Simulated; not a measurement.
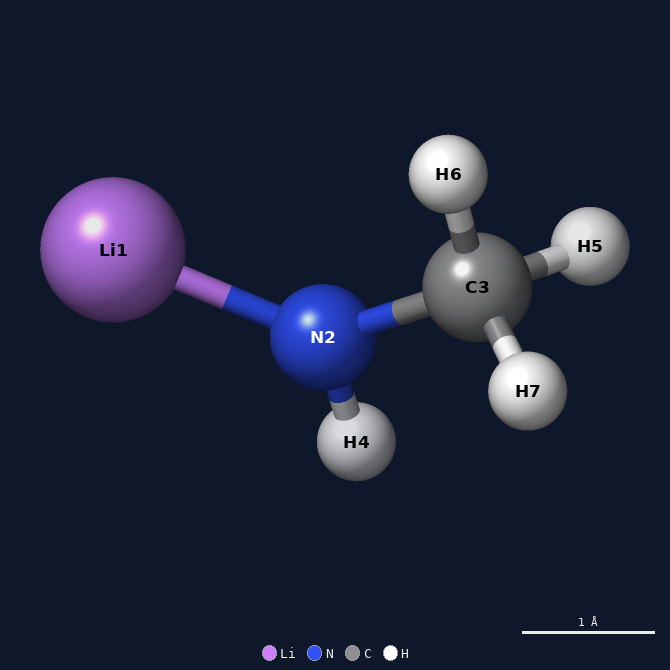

The view is orthographic, and the bar gives the scale. The computed structure is the end point of a PBE0-D4/def2-TZVP optimisation. No frequency run is at hand to confirm it as a minimum.

Reconstruct the coordinates (Å) as seen: x to the right, y up, z towards the viewer, origin at the mean of the atomic positions.

```xyz
7
CH4LiN
Li  -2.22   0.41  -0.46
N   -0.62  -0.25  -0.44
C    0.55   0.13   0.31
H   -0.37  -1.05  -1.02
H    1.41   0.44  -0.31
H    0.33   0.99   0.96
H    0.93  -0.66   0.98
```

The PBE0-D4/def2-TZVP run behind this (7 atoms in its input) took 9 s (wall time) on 2 threads of AMD EPYC 7B13. The host was shared, and the program was a development build.
